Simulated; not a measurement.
## Electronic structure of CH6FSiSn (charge +1) in real space

Input

```
basis:
  gaussian:
    orbitals: def2-TZVPD
crystal:
  periodic: [false, false, false]
  atoms:
    - {symbol: C, position_ang: [1.531781, 1.623694, -0.107388]}
    - {symbol: F, position_ang: [0.452200, -0.887410, -1.566406]}
    - {symbol: Si, position_ang: [-1.121695, -1.294101, -0.954897]}
    - {symbol: Sn, position_ang: [2.390754, 0.360399, -1.686003]}
    - {symbol: H, position_ang: [2.222646, 2.444867, 0.172658]}
    - {symbol: H, position_ang: [0.573720, 2.065387, -0.458733]}
    - {symbol: H, position_ang: [-0.893191, -1.502534, 0.500276]}
    - {symbol: H, position_ang: [-1.491621, -2.520082, -1.706958]}
    - {symbol: H, position_ang: [1.321425, 1.008427, 0.794541]}
    - {symbol: H, position_ang: [-1.945389, -0.096347, -1.270798]}
total_charge: 1
hamiltonian:
  xc: {name: PBE0}
output:
  forces: true
  orbitals: {seedname: orbitals}
```

Launched as:

```sh
dft run input.yaml --threads 2 --pin off --max-ram 4350MiB --events-out events.jsonl --progress --plain --runs-dir runs
```

Geometry: BLYP-D3(BJ)/def2-SVP; core potentials replace the inner electrons of Sn.

Method: isolated molecule in a Gaussian basis; Kohn-Sham density functional theory, functional PBE0.

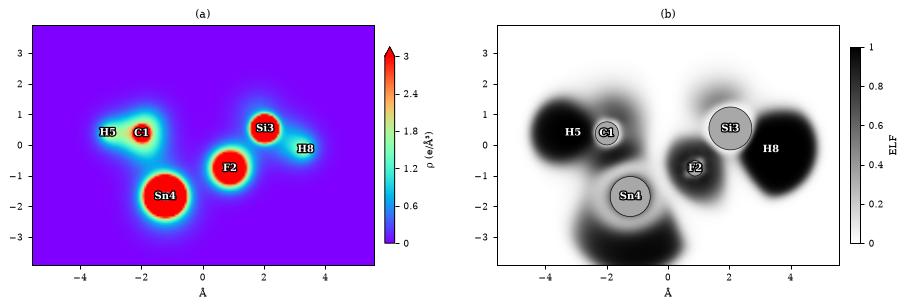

Figure 1. (a) electron density; (b) electron localisation function on the plane of atoms Si3, F2 and Sn4. Grey discs cover the atomic cores in the ELF map.

Read the bonding off the picture.

Answer.
- The section cuts through C, F, Si, Sn and H sites.
- Si–F (1.74 Å): ρ at the midpoint is about 0.81 e/Å³; the ELF peaks at about 0.85 in the valence shell of F, 0.6 Å from its nucleus, and is about 0.55 at the midpoint.
- C–Sn (2.20 Å): the density is about 0.68 e/Å³ at the midpoint; the ELF peaks at about 0.90 in the valence shell of C, 0.7 Å from its nucleus, and drops to about 0.20 between the two atoms.
- Sn–F (2.31 Å): ρ is about 0.3 e/Å³ halfway; the ELF is about 0.10 at the midpoint.
- C–H (1.11 Å): ρ is about 1.9 e/Å³ halfway; the ELF climbs to about 1 towards the hydrogen, as it does in any bond to H: a covalent bond by its length.
- Si–H (1.49 Å): ρ at the midpoint is about 0.86 e/Å³; the ELF climbs to about 1 towards the hydrogen.
- The ELF also peaks beside F2, away from the bonds: lone-pair regions.

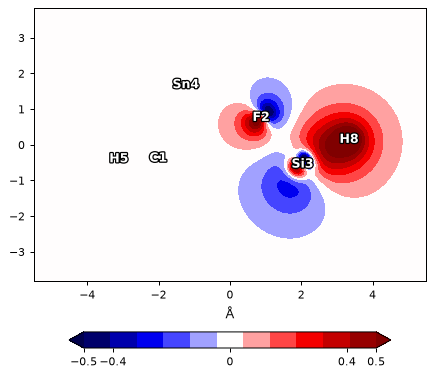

Figure 2. The HOMO−1 on the plane of atoms C1, Sn4 and F2 (values in Å⁻³ᐟ²; the overall sign is arbitrary).

Describe this orbital and give its energy.

Answer. By Hirshfeld shares it lies mainly on Si3 (about 40 %), H8 (about 35 %), H7 (about 10 %), H10 (about 10 %) and F2 (about 5 %). Its energy is −14.24 eV.

Timing: the run behind this (10 atoms in its input) took 4.8 s (wall time) on 2 threads of Intel Xeon 6975P-C (Granite Rapids). The host was shared, and the program was a development build.
